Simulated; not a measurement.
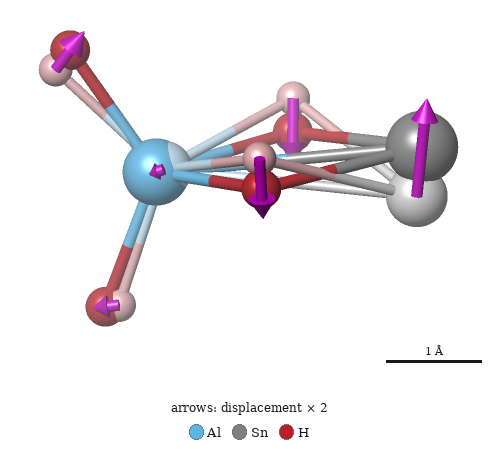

This is a relaxation of AlSnH4 (multiplicity 2). The starting structure is drawn faded, the final one solid; purple arrows show the displacements, 2 times their true length. The two geometries are superimposed by the best rigid fit.

The picture is a ball-and-stick view, seen at a tilt.

All numbers below come from UKS PBE0-D4/def2-TZVP.

The input:
```yaml
crystal:
  periodic: [false, false, false]
  atoms:
    - {symbol: Al, position_ang: [-0.007630, -0.559540, 0.154460]}
    - {symbol: Sn, position_ang: [-0.308340, 1.930710, -0.841460]}
    - {symbol: H, position_ang: [0.842150, -1.372840, 1.166890]}
    - {symbol: H, position_ang: [-1.097920, -1.395160, -0.608600]}
    - {symbol: H, position_ang: [1.123900, 0.439920, -0.838440]}
    - {symbol: H, position_ang: [-0.552160, 0.956920, 0.967150]}
basis:
  gaussian: {orbitals: def2-TZVP}
magnetization: {spin_polarized: true, initial_magnetization: 1}
hamiltonian: {xc: pbe0, dispersion: d4}
relax: {f_tol: 0.005, max_steps: 200}
```

Command:
```bash
dft run in.yaml --threads 2 --pin off --events-out ev --progress --plain --max-ram 4352MiB
```

**Atoms of which element are displaced furthest, and by how much?**

Tin: up to 0.54 Å, against 0.36 Å for hydrogen.

**Describe the change and its energy.**

Sn2 moves most after the best rigid fit: 0.54 Å. Largest moves by element: Sn 0.54 Å, H 0.36 Å, Al 0.09 Å. Near-neighbour distances that change, for instance: Al1–Sn2 2.699 → 2.851 Å, Sn2–H5 2.067 → 1.947 Å, Al1–H5 1.807 → 1.749 Å, Al1–H6 1.805 → 1.749 Å. Among the angles between lasting bonds that change: Sn2–Al1–H3 141.7° → 117.7°, Sn2–Al1–H4 103.5° → 117.5°, Al1–H6–Sn2 88.1° → 100.8°. Over 6 geometry steps the energy falls by 28.6 kJ/mol. Largest force component: 0.81 eV/Å at the start, 0.0044 eV/Å at the end. The run took 26 s on 2 threads of Arm Neoverse V1, with other jobs on the host.
